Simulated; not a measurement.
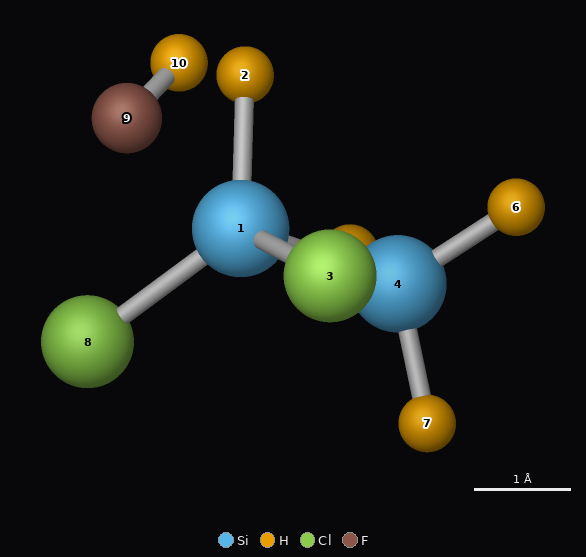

*The input geometry (ball-and-stick view, seen at a tilt; atoms are numbered from 1 in the order of the input).*

Bond lengths as drawn: Cl–Si 2.07 Å, F–H 1.16 Å, H–Si 1.49 to 1.72 Å and Si–Si 2.34 Å.

## Si2H5Cl2F: molecular dynamics (part 1 of 3)

Si2H5Cl2F, computed with RKS PBE0-D4/def2-SVP.

It belongs to a series of runs on one base structure; here: dynamics from the highest image of the converged band. Figures and captions count atoms from 1; the log counts them from 0 in places.

Input file:
```yaml
crystal:
  periodic: [false, false, false]
  atoms:
    - { symbol: Si, position_ang: [0.199241, -0.187117, -0.078508] }
    - { symbol: H, position_ang: [-0.437558, 0.001762, 1.505834] }
    - { symbol: Cl, position_ang: [2.15486, 0.33096, -0.523704] }
    - { symbol: Si, position_ang: [-0.957118, 1.755861, -0.694302] }
    - { symbol: H, position_ang: [-2.413855, 1.571035, -0.410897] }
    - { symbol: H, position_ang: [-0.442492, 2.904139, 0.113474] }
    - { symbol: H, position_ang: [-0.751191, 2.025154, -2.148762] }
    - { symbol: Cl, position_ang: [-0.677401, -1.626185, -1.276948] }
    - { symbol: F, position_ang: [0.848105, -1.551509, 1.097147] }
    - { symbol: H, position_ang: [0.133007, -0.833301, 1.652766] }
basis:
  gaussian: { orbitals: def2-SVP }
hamiltonian:
  xc: pbe0
  dispersion: d4
md:
  timestep: 0.5
  n_steps: 102
  ensemble: nve
  temperature: 100.0
  initial_velocities: maxwell_boltzmann
  seed: 9150
```

Command:
```bash
dft run input.yaml --threads 2 --pin off --max-ram 3072MiB --backend cpu --events-out ev --progress --plain --runs-dir out
```

What the program printed:
```
Engine: dft, aarch64-unknown-linux-gnu
Functional definition: PBE0
  parameter a = 0.25
  parameter kappa = 0.804
  parameter beta = 0.06672455060314922
  exchange = (1 - a)*pbe_x(kappa = kappa, mu = beta*pi^2/3) + a*exact_x
  correlation = pbe_c(beta = beta)
1111 factors; integrals over basis functions are off by at most 2.2e-4 eV
mean field evaluation 1: about -43566.0852 eV, gradient 2.7e1 eV
mean field evaluation 2: about -43564.3514 eV, gradient 4.4e1 eV
mean field evaluation 4: about -43567.4514 eV, gradient 1.3e0 eV
mean field evaluation 8: about -43567.4528 eV, gradient 1.2e-2 eV
mean field -43567.45275830 eV, -1601.0743577875 hartree, gradient 7.3e-5 eV, S^2 0.000000; 0 other end points of the search recorded, 0 dependent functions left out
the calculation of the forces begins
reference -43567.45278469 eV, -1601.0743587571 hartree; 38, 38 occupied and 73, 73 virtual orbitals, 1111 factors
md step     0: t =     0.00 fs  T =   100.0 K  F+E_penalty+E_count = -43567.71595145 eV  E_kin = 0.103408 eV  conserved = -43567.61254345 eV  (22 SCF iters)
these checks for a lower state are left out or cut short: starts, cluster_reference, orbital_swaps, neighbouring_geometries, increment
1111 factors; integrals over basis functions are off by at most 2.2e-4 eV
mean field evaluation 16: about -43567.4516 eV, gradient 5.6e-4 eV
mean field -43567.45161564 eV, -1601.0743157956 hartree, gradient 2.1e-5 eV, S^2 0.000000; 0 other end points of the search recorded, 0 dependent functions left out
the calculation of the forces begins
reference -43567.45164201 eV, -1601.0743167644 hartree; 38, 38 occupied and 73, 73 virtual orbitals, 1111 factors
md step     1: t =     0.50 fs  T =    98.7 K  F+E_penalty+E_count = -43567.71465006 eV  E_kin = 0.102114 eV  conserved = -43567.61253564 eV  (22 SCF iters)
[... from here on the SCF iterations and repeated set-up lines of each step are left out, up to the last step ...]
md step     2: t =     1.00 fs  T =    95.3 K  F+E_penalty+E_count = -43567.71102672 eV  E_kin = 0.098519 eV  conserved = -43567.61250783 eV  (22 SCF iters)
md step     3: t =     1.50 fs  T =    90.0 K  F+E_penalty+E_count = -43567.70554115 eV  E_kin = 0.093078 eV  conserved = -43567.61246351 eV  (22 SCF iters)
md step     4: t =     2.00 fs  T =    83.7 K  F+E_penalty+E_count = -43567.69891153 eV  E_kin = 0.086502 eV  conserved = -43567.61240939 eV  (22 SCF iters)
md step     5: t =     2.50 fs  T =    77.0 K  F+E_penalty+E_count = -43567.69200036 eV  E_kin = 0.079645 eV  conserved = -43567.61235535 eV  (22 SCF iters)
md step     6: t =     3.00 fs  T =    70.9 K  F+E_penalty+E_count = -43567.68566574 eV  E_kin = 0.073355 eV  conserved = -43567.61231103 eV  (22 SCF iters)
md step     7: t =     3.50 fs  T =    66.1 K  F+E_penalty+E_count = -43567.68061009 eV  E_kin = 0.068326 eV  conserved = -43567.61228427 eV  (22 SCF iters)
md step     8: t =     4.00 fs  T =    62.8 K  F+E_penalty+E_count = -43567.67725610 eV  E_kin = 0.064976 eV  conserved = -43567.61227983 eV  (21 SCF iters)
md step     9: t =     4.50 fs  T =    61.3 K  F+E_penalty+E_count = -43567.67567627 eV  E_kin = 0.063379 eV  conserved = -43567.61229741 eV  (22 SCF iters)
md step    10: t =     5.00 fs  T =    61.2 K  F+E_penalty+E_count = -43567.67559469 eV  E_kin = 0.063262 eV  conserved = -43567.61233272 eV  (23 SCF iters)
md step    11: t =     5.50 fs  T =    62.0 K  F+E_penalty+E_count = -43567.67645570 eV  E_kin = 0.064078 eV  conserved = -43567.61237795 eV  (23 SCF iters)
md step    12: t =     6.00 fs  T =    63.0 K  F+E_penalty+E_count = -43567.67754447 eV  E_kin = 0.065121 eV  conserved = -43567.61242391 eV  (24 SCF iters)
md step    13: t =     6.50 fs  T =    63.5 K  F+E_penalty+E_count = -43567.67812959 eV  E_kin = 0.065668 eV  conserved = -43567.61246158 eV  (24 SCF iters)
md step    14: t =     7.00 fs  T =    63.0 K  F+E_penalty+E_count = -43567.67760116 eV  E_kin = 0.065116 eV  conserved = -43567.61248525 eV  (24 SCF iters)
md step    15: t =     7.50 fs  T =    61.0 K  F+E_penalty+E_count = -43567.67557422 eV  E_kin = 0.063083 eV  conserved = -43567.61249087 eV  (24 SCF iters)
md step    16: t =     8.00 fs  T =    57.5 K  F+E_penalty+E_count = -43567.67195132 eV  E_kin = 0.059473 eV  conserved = -43567.61247827 eV  (24 SCF iters)
md step    17: t =     8.50 fs  T =    52.7 K  F+E_penalty+E_count = -43567.66693100 eV  E_kin = 0.054482 eV  conserved = -43567.61244880 eV  (24 SCF iters)
md step    18: t =     9.00 fs  T =    47.0 K  F+E_penalty+E_count = -43567.66097394 eV  E_kin = 0.048566 eV  conserved = -43567.61240765 eV  (24 SCF iters)
md step    19: t =     9.50 fs  T =    41.0 K  F+E_penalty+E_count = -43567.65472580 eV  E_kin = 0.042364 eV  conserved = -43567.61236143 eV  (26 SCF iters)
md step    20: t =    10.00 fs  T =    35.4 K  F+E_penalty+E_count = -43567.64891554 eV  E_kin = 0.036598 eV  conserved = -43567.61231711 eV  (23 SCF iters)
md step    21: t =    10.50 fs  T =    30.9 K  F+E_penalty+E_count = -43567.64424312 eV  E_kin = 0.031962 eV  conserved = -43567.61228142 eV  (24 SCF iters)
md step    22: t =    11.00 fs  T =    28.1 K  F+E_penalty+E_count = -43567.64127187 eV  E_kin = 0.029013 eV  conserved = -43567.61225928 eV  (24 SCF iters)
md step    23: t =    11.50 fs  T =    27.2 K  F+E_penalty+E_count = -43567.64034495 eV  E_kin = 0.028090 eV  conserved = -43567.61225470 eV  (23 SCF iters)
md step    24: t =    12.00 fs  T =    28.3 K  F+E_penalty+E_count = -43567.64153255 eV  E_kin = 0.029265 eV  conserved = -43567.61226780 eV  (25 SCF iters)
md step    25: t =    12.50 fs  T =    31.3 K  F+E_penalty+E_count = -43567.64462604 eV  E_kin = 0.032330 eV  conserved = -43567.61229629 eV  (25 SCF iters)
md step    26: t =    13.00 fs  T =    35.6 K  F+E_penalty+E_count = -43567.64917388 eV  E_kin = 0.036838 eV  conserved = -43567.61233556 eV  (24 SCF iters)
md step    27: t =    13.50 fs  T =    40.8 K  F+E_penalty+E_count = -43567.65455516 eV  E_kin = 0.042176 eV  conserved = -43567.61237940 eV  (24 SCF iters)
md step    28: t =    14.00 fs  T =    46.1 K  F+E_penalty+E_count = -43567.66007919 eV  E_kin = 0.047658 eV  conserved = -43567.61242105 eV  (24 SCF iters)
md step    29: t =    14.50 fs  T =    50.9 K  F+E_penalty+E_count = -43567.66509552 eV  E_kin = 0.052642 eV  conserved = -43567.61245307 eV  (25 SCF iters)
md step    30: t =    15.00 fs  T =    54.8 K  F+E_penalty+E_count = -43567.66910416 eV  E_kin = 0.056633 eV  conserved = -43567.61247071 eV  (25 SCF iters)
md step    31: t =    15.50 fs  T =    57.4 K  F+E_penalty+E_count = -43567.67184273 eV  E_kin = 0.059373 eV  conserved = -43567.61246980 eV  (25 SCF iters)
md step    32: t =    16.00 fs  T =    58.9 K  F+E_penalty+E_count = -43567.67334687 eV  E_kin = 0.060898 eV  conserved = -43567.61244928 eV  (25 SCF iters)
md step    33: t =    16.50 fs  T =    59.5 K  F+E_penalty+E_count = -43567.67396540 eV  E_kin = 0.061553 eV  conserved = -43567.61241195 eV  (24 SCF iters)
md step    34: t =    17.00 fs  T =    59.9 K  F+E_penalty+E_count = -43567.67432158 eV  E_kin = 0.061959 eV  conserved = -43567.61236222 eV  (25 SCF iters)
md step    35: t =    17.50 fs  T =    60.8 K  F+E_penalty+E_count = -43567.67523096 eV  E_kin = 0.062923 eV  conserved = -43567.61230812 eV  (25 SCF iters)
md step    36: t =    18.00 fs  T =    63.2 K  F+E_penalty+E_count = -43567.67758209 eV  E_kin = 0.065325 eV  conserved = -43567.61225744 eV  (25 SCF iters)
md step    37: t =    18.50 fs  T =    67.7 K  F+E_penalty+E_count = -43567.68221280 eV  E_kin = 0.069996 eV  conserved = -43567.61221709 eV  (26 SCF iters)
md step    38: t =    19.00 fs  T =    75.0 K  F+E_penalty+E_count = -43567.68979904 eV  E_kin = 0.077607 eV  conserved = -43567.61219211 eV  (26 SCF iters)
md step    39: t =    19.50 fs  T =    85.7 K  F+E_penalty+E_count = -43567.70077093 eV  E_kin = 0.088586 eV  conserved = -43567.61218527 eV  (30 SCF iters)
md step    40: t =    20.00 fs  T =    99.7 K  F+E_penalty+E_count = -43567.71526566 eV  E_kin = 0.103069 eV  conserved = -43567.61219664 eV  (27 SCF iters)
md step    41: t =    20.50 fs  T =   116.9 K  F+E_penalty+E_count = -43567.73312633 eV  E_kin = 0.120903 eV  conserved = -43567.61222303 eV  (30 SCF iters)
md step    42: t =    21.00 fs  T =   137.0 K  F+E_penalty+E_count = -43567.75395391 eV  E_kin = 0.141696 eV  conserved = -43567.61225764 eV  (30 SCF iters)
md step    43: t =    21.50 fs  T =   159.5 K  F+E_penalty+E_count = -43567.77721356 eV  E_kin = 0.164922 eV  conserved = -43567.61229107 eV  (30 SCF iters)
md step    44: t =    22.00 fs  T =   183.8 K  F+E_penalty+E_count = -43567.80238318 eV  E_kin = 0.190070 eV  conserved = -43567.61231367 eV  (30 SCF iters)
md step    45: t =    22.50 fs  T =   209.7 K  F+E_penalty+E_count = -43567.82911419 eV  E_kin = 0.216797 eV  conserved = -43567.61231693 eV  (30 SCF iters)
md step    46: t =    23.00 fs  T =   237.0 K  F+E_penalty+E_count = -43567.85736742 eV  E_kin = 0.245071 eV  conserved = -43567.61229684 eV  (30 SCF iters)
md step    47: t =    23.50 fs  T =   266.2 K  F+E_penalty+E_count = -43567.88747948 eV  E_kin = 0.275223 eV  conserved = -43567.61225607 eV  (29 SCF iters)
md step    48: t =    24.00 fs  T =   297.8 K  F+E_penalty+E_count = -43567.92012816 eV  E_kin = 0.307925 eV  conserved = -43567.61220269 eV  (29 SCF iters)
md step    49: t =    24.50 fs  T =   332.7 K  F+E_penalty+E_count = -43567.95619836 eV  E_kin = 0.344047 eV  conserved = -43567.61215149 eV  (29 SCF iters)
md step    50: t =    25.00 fs  T =   371.8 K  F+E_penalty+E_count = -43567.99656255 eV  E_kin = 0.384442 eV  conserved = -43567.61212088 eV  (29 SCF iters, 3 dispersion substeps)
md step    51: t =    25.50 fs  T =   415.5 K  F+E_penalty+E_count = -43568.04182940 eV  E_kin = 0.429704 eV  conserved = -43567.61212494 eV  (29 SCF iters, 3 dispersion substeps)
md step    52: t =    26.00 fs  T =   464.1 K  F+E_penalty+E_count = -43568.09211663 eV  E_kin = 0.479945 eV  conserved = -43567.61217118 eV  (29 SCF iters, 3 dispersion substeps)
md step    53: t =    26.50 fs  T =   517.1 K  F+E_penalty+E_count = -43568.14693254 eV  E_kin = 0.534679 eV  conserved = -43567.61225340 eV  (29 SCF iters, 3 dispersion substeps)
md step    54: t =    27.00 fs  T =   573.4 K  F+E_penalty+E_count = -43568.20525530 eV  E_kin = 0.592906 eV  conserved = -43567.61234904 eV  (28 SCF iters, 3 dispersion substeps)
md step    55: t =    27.50 fs  T =   631.9 K  F+E_penalty+E_count = -43568.26584636 eV  E_kin = 0.653419 eV  conserved = -43567.61242719 eV  (29 SCF iters, 3 dispersion substeps)
md step    56: t =    28.00 fs  T =   691.7 K  F+E_penalty+E_count = -43568.32769076 eV  E_kin = 0.715225 eV  conserved = -43567.61246554 eV  (29 SCF iters, 3 dispersion substeps)
md step    57: t =    28.50 fs  T =   752.2 K  F+E_penalty+E_count = -43568.39030749 eV  E_kin = 0.777837 eV  conserved = -43567.61247028 eV  (28 SCF iters, 3 dispersion substeps)
md step    58: t =    29.00 fs  T =   813.4 K  F+E_penalty+E_count = -43568.45364956 eV  E_kin = 0.841172 eV  conserved = -43567.61247778 eV  (29 SCF iters, 3 dispersion substeps)
md step    59: t =    29.50 fs  T =   875.2 K  F+E_penalty+E_count = -43568.51757570 eV  E_kin = 0.905047 eV  conserved = -43567.61252851 eV  (27 SCF iters, 3 dispersion substeps)
md step    60: t =    30.00 fs  T =   936.7 K  F+E_penalty+E_count = -43568.58128794 eV  E_kin = 0.968662 eV  conserved = -43567.61262625 eV  (29 SCF iters, 3 dispersion substeps)
md step    61: t =    30.50 fs  T =   996.6 K  F+E_penalty+E_count = -43568.64329099 eV  E_kin = 1.030561 eV  conserved = -43567.61273025 eV  (29 SCF iters, 3 dispersion substeps)
md step    62: t =    31.00 fs  T =  1053.3 K  F+E_penalty+E_count = -43568.70200617 eV  E_kin = 1.089220 eV  conserved = -43567.61278627 eV  (29 SCF iters, 3 dispersion substeps)
md step    63: t =    31.50 fs  T =  1106.1 K  F+E_penalty+E_count = -43568.75658647 eV  E_kin = 1.143817 eV  conserved = -43567.61276970 eV  (28 SCF iters, 3 dispersion substeps)
md step    64: t =    32.00 fs  T =  1155.2 K  F+E_penalty+E_count = -43568.80730641 eV  E_kin = 1.194608 eV  conserved = -43567.61269849 eV  (29 SCF iters, 3 dispersion substeps)
md step    65: t =    32.50 fs  T =  1201.7 K  F+E_penalty+E_count = -43568.85528506 eV  E_kin = 1.242663 eV  conserved = -43567.61262176 eV  (29 SCF iters, 3 dispersion substeps)
md step    66: t =    33.00 fs  T =  1246.7 K  F+E_penalty+E_count = -43568.90174548 eV  E_kin = 1.289156 eV  conserved = -43567.61258995 eV  (23 SCF iters, 3 dispersion substeps)
md step    67: t =    33.50 fs  T =  1290.6 K  F+E_penalty+E_count = -43568.94723769 eV  E_kin = 1.334604 eV  conserved = -43567.61263401 eV  (23 SCF iters, 3 dispersion substeps)
md step    68: t =    34.00 fs  T =  1333.0 K  F+E_penalty+E_count = -43568.99116438 eV  E_kin = 1.378412 eV  conserved = -43567.61275251 eV  (23 SCF iters, 3 dispersion substeps)
md step    69: t =    34.50 fs  T =  1372.1 K  F+E_penalty+E_count = -43569.03179666 eV  E_kin = 1.418884 eV  conserved = -43567.61291226 eV  (23 SCF iters, 3 dispersion substeps)
md step    70: t =    35.00 fs  T =  1405.8 K  F+E_penalty+E_count = -43569.06679461 eV  E_kin = 1.453737 eV  conserved = -43567.61305712 eV  (23 SCF iters, 3 dispersion substeps)
md step    71: t =    35.50 fs  T =  1432.1 K  F+E_penalty+E_count = -43569.09406372 eV  E_kin = 1.480927 eV  conserved = -43567.61313658 eV  (23 SCF iters, 3 dispersion substeps)
md step    72: t =    36.00 fs  T =  1450.0 K  F+E_penalty+E_count = -43569.11252425 eV  E_kin = 1.499388 eV  conserved = -43567.61313589 eV  (23 SCF iters, 3 dispersion substeps)
md step    73: t =    36.50 fs  T =  1459.5 K  F+E_penalty+E_count = -43569.12230670 eV  E_kin = 1.509211 eV  conserved = -43567.61309540 eV  (23 SCF iters, 3 dispersion substeps)
md step    74: t =    37.00 fs  T =  1461.3 K  F+E_penalty+E_count = -43569.12415620 eV  E_kin = 1.511079 eV  conserved = -43567.61307680 eV  (23 SCF iters, 3 dispersion substeps)
md step    75: t =    37.50 fs  T =  1455.8 K  F+E_penalty+E_count = -43569.11850273 eV  E_kin = 1.505392 eV  conserved = -43567.61311062 eV  (23 SCF iters, 3 dispersion substeps)
md step    76: t =    38.00 fs  T =  1442.7 K  F+E_penalty+E_count = -43569.10501871 eV  E_kin = 1.491856 eV  conserved = -43567.61316271 eV  (23 SCF iters, 3 dispersion substeps)
md step    77: t =    38.50 fs  T =  1421.5 K  F+E_penalty+E_count = -43569.08312832 eV  E_kin = 1.469961 eV  conserved = -43567.61316737 eV  (23 SCF iters, 3 dispersion substeps)
md step    78: t =    39.00 fs  T =  1392.5 K  F+E_penalty+E_count = -43569.05302366 eV  E_kin = 1.439953 eV  conserved = -43567.61307038 eV  (23 SCF iters, 3 dispersion substeps)
md step    79: t =    39.50 fs  T =  1357.3 K  F+E_penalty+E_count = -43569.01639648 eV  E_kin = 1.403514 eV  conserved = -43567.61288201 eV  (24 SCF iters, 3 dispersion substeps)
md step    80: t =    40.00 fs  T =  1318.7 K  F+E_penalty+E_count = -43568.97633222 eV  E_kin = 1.363682 eV  conserved = -43567.61265022 eV  (24 SCF iters, 3 dispersion substeps)
md step    81: t =    40.50 fs  T =  1280.5 K  F+E_penalty+E_count = -43568.93657463 eV  E_kin = 1.324140 eV  conserved = -43567.61243456 eV  (25 SCF iters, 3 dispersion substeps)
md step    82: t =    41.00 fs  T =  1245.9 K  F+E_penalty+E_count = -43568.90060403 eV  E_kin = 1.288325 eV  conserved = -43567.61227862 eV  (27 SCF iters, 3 dispersion substeps)
md step    83: t =    41.50 fs  T =  1217.3 K  F+E_penalty+E_count = -43568.87095129 eV  E_kin = 1.258757 eV  conserved = -43567.61219460 eV  (27 SCF iters, 3 dispersion substeps)
md step    84: t =    42.00 fs  T =  1196.1 K  F+E_penalty+E_count = -43568.84898284 eV  E_kin = 1.236814 eV  conserved = -43567.61216910 eV  (27 SCF iters, 3 dispersion substeps)
md step    85: t =    42.50 fs  T =  1182.7 K  F+E_penalty+E_count = -43568.83517087 eV  E_kin = 1.223013 eV  conserved = -43567.61215740 eV  (27 SCF iters, 3 dispersion substeps)
md step    86: t =    43.00 fs  T =  1177.5 K  F+E_penalty+E_count = -43568.82975088 eV  E_kin = 1.217633 eV  conserved = -43567.61211818 eV  (27 SCF iters, 3 dispersion substeps)
md step    87: t =    43.50 fs  T =  1181.1 K  F+E_penalty+E_count = -43568.83334865 eV  E_kin = 1.221307 eV  conserved = -43567.61204179 eV  (22 SCF iters, 3 dispersion substeps)
md step    88: t =    44.00 fs  T =  1194.4 K  F+E_penalty+E_count = -43568.84711319 eV  E_kin = 1.235143 eV  conserved = -43567.61197035 eV  (22 SCF iters, 3 dispersion substeps)
md step    89: t =    44.50 fs  T =  1218.6 K  F+E_penalty+E_count = -43568.87210025 eV  E_kin = 1.260131 eV  conserved = -43567.61196952 eV  (22 SCF iters, 3 dispersion substeps)
md step    90: t =    45.00 fs  T =  1253.5 K  F+E_penalty+E_count = -43568.90827759 eV  E_kin = 1.296200 eV  conserved = -43567.61207745 eV  (28 SCF iters, 3 dispersion substeps)
md step    91: t =    45.50 fs  T =  1297.5 K  F+E_penalty+E_count = -43568.95395284 eV  E_kin = 1.341687 eV  conserved = -43567.61226606 eV  (28 SCF iters, 3 dispersion substeps)
md step    92: t =    46.00 fs  T =  1347.8 K  F+E_penalty+E_count = -43569.00618856 eV  E_kin = 1.393727 eV  conserved = -43567.61246198 eV  (28 SCF iters, 3 dispersion substeps)
md step    93: t =    46.50 fs  T =  1401.5 K  F+E_penalty+E_count = -43569.06191337 eV  E_kin = 1.449314 eV  conserved = -43567.61259940 eV  (28 SCF iters, 3 dispersion substeps)
md step    94: t =    47.00 fs  T =  1456.6 K  F+E_penalty+E_count = -43569.11890176 eV  E_kin = 1.506236 eV  conserved = -43567.61266549 eV  (28 SCF iters, 3 dispersion substeps)
md step    95: t =    47.50 fs  T =  1511.8 K  F+E_penalty+E_count = -43569.17599724 eV  E_kin = 1.563304 eV  conserved = -43567.61269276 eV  (28 SCF iters, 3 dispersion substeps)
md step    96: t =    48.00 fs  T =  1566.5 K  F+E_penalty+E_count = -43569.23262846 eV  E_kin = 1.619899 eV  conserved = -43567.61272985 eV  (28 SCF iters, 3 dispersion substeps)
md step    97: t =    48.50 fs  T =  1620.0 K  F+E_penalty+E_count = -43569.28805965 eV  E_kin = 1.675247 eV  conserved = -43567.61281260 eV  (29 SCF iters, 3 dispersion substeps)
md step    98: t =    49.00 fs  T =  1670.9 K  F+E_penalty+E_count = -43569.34083253 eV  E_kin = 1.727885 eV  conserved = -43567.61294784 eV  (28 SCF iters, 3 dispersion substeps)
md step    99: t =    49.50 fs  T =  1717.0 K  F+E_penalty+E_count = -43569.38866438 eV  E_kin = 1.775555 eV  conserved = -43567.61310931 eV  (28 SCF iters, 3 dispersion substeps)
md step   100: t =    50.00 fs  T =  1755.8 K  F+E_penalty+E_count = -43569.42886499 eV  E_kin = 1.815619 eV  conserved = -43567.61324598 eV  (25 SCF iters, 3 dispersion substeps)
md step   101: t =    50.50 fs  T =  1785.0 K  F+E_penalty+E_count = -43569.45913847 eV  E_kin = 1.845835 eV  conserved = -43567.61330309 eV  (30 SCF iters, 3 dispersion substeps)
these checks for a lower state are left out or cut short: starts, cluster_reference, orbital_swaps, neighbouring_geometries, increment
1104 factors; integrals over basis functions are off by at most 3.3e-4 eV
mean field evaluation 736: about -43569.2280 eV, gradient 5.5e-4 eV
mean field -43569.22798273 eV, -1601.1395960821 hartree, gradient 9.9e-6 eV, S^2 0.000000; 0 other end points of the search recorded, 0 dependent functions left out
the calculation of the forces begins
reference -43569.22801030 eV, -1601.1395970950 hartree; 38, 38 occupied and 73, 73 virtual orbitals, 1104 factors
1104 factors; integrals over basis functions are off by at most 3.3e-4 eV
mean field -43569.22798273 eV, -1601.1395960821 hartree, gradient 9.9e-6 eV, S^2 0.000000; 1 other end points of the search recorded, 0 dependent functions left out
the calculation of the forces begins
reference -43569.22801030 eV, -1601.1395970950 hartree; 38, 38 occupied and 73, 73 virtual orbitals, 1104 factors
md step   102: t =    51.00 fs  T =  1803.7 K  F+E_penalty+E_count = -43569.47842227 eV  E_kin = 1.865166 eV  conserved = -43567.61325644 eV  (26 SCF iters, 3 dispersion substeps)
```

Time and hardware: the PBE0-D4/def2-SVP dynamics run behind this (10 atoms in its input) needed 5.5 min of wall time on 2 threads of Arm Neoverse V2, with a peak memory of 0.27 GiB. The host was shared, so the time is rough. The program was a development build.
